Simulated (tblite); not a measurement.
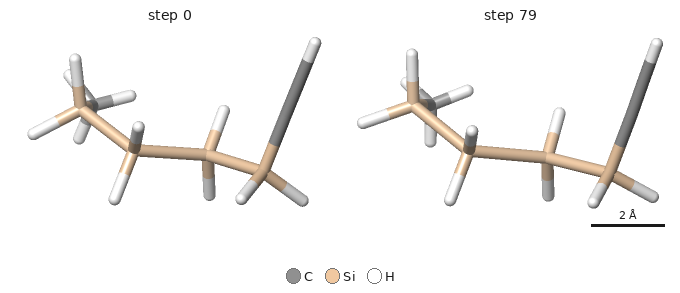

The structure of C3H12Si4 before (left) and after (right) a relaxation, at one scale.

The picture is a stick view, seen from a free direction.

Theory: tblite 0.8.0, GFN2-xTB geometry optimisation, gas phase. 

Describe what moved and what it gained.

Answer. After 79 geometry steps the energy has fallen by 13.3 kcal/mol. An H atom moves most after the best rigid fit: 0.42 Å. Largest moves by element: H 0.42 Å, Si 0.23 Å, C 0.17 Å. Some distances before and after: Si–Si 2.202 → 2.319 Å, Si–Si 2.249 → 2.322 Å, C–Si 1.844 → 1.900 Å, C–H 1.132 → 1.086 Å. Bond angles that change, for instance: Si–Si–H 107.2° → 114.8°, Si–Si–H 108.8° → 116.1°, Si–Si–Si 111.5° → 118.1°. The run took 0.86 s on 1 thread of Arm Neoverse V1, on a shared host.
